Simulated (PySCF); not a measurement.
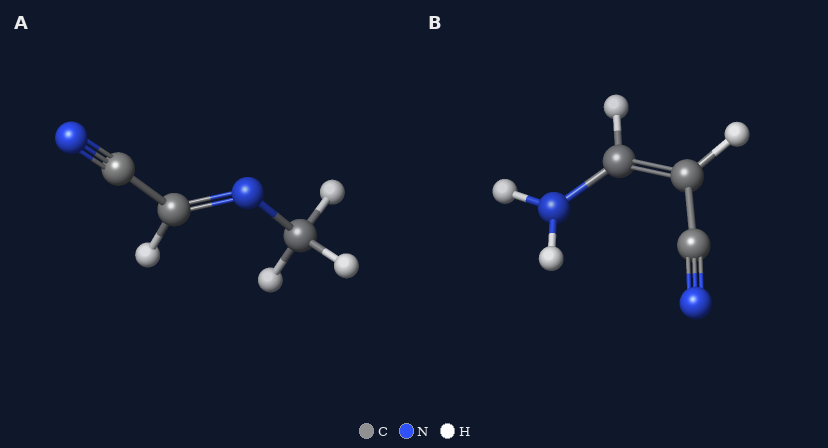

2 stationary structures of one formula. Geometries: PBE0-D3(BJ)/def2-SVP. Electronic energies: PBE0-D3(BJ)/def2-SVP (PySCF 2.14.0), without zero-point energy. No frequency run is at hand to confirm each as a minimum.

### How are they related?

They are constitutional isomers of C3H4N2: A `C/N=C/C#N`, B `N#C/C=C\N`.

### Rank them by energy, lowest first.

B is lowest; A lies 0.757 eV above it.

Run times: of two timed runs behind this (PBE0-D3(BJ)/def2-SVP geometry optimisation; inputs of 9 atoms), the shorter took 11 s of wall time and the longer 28 s, on one thread (processor not recorded).
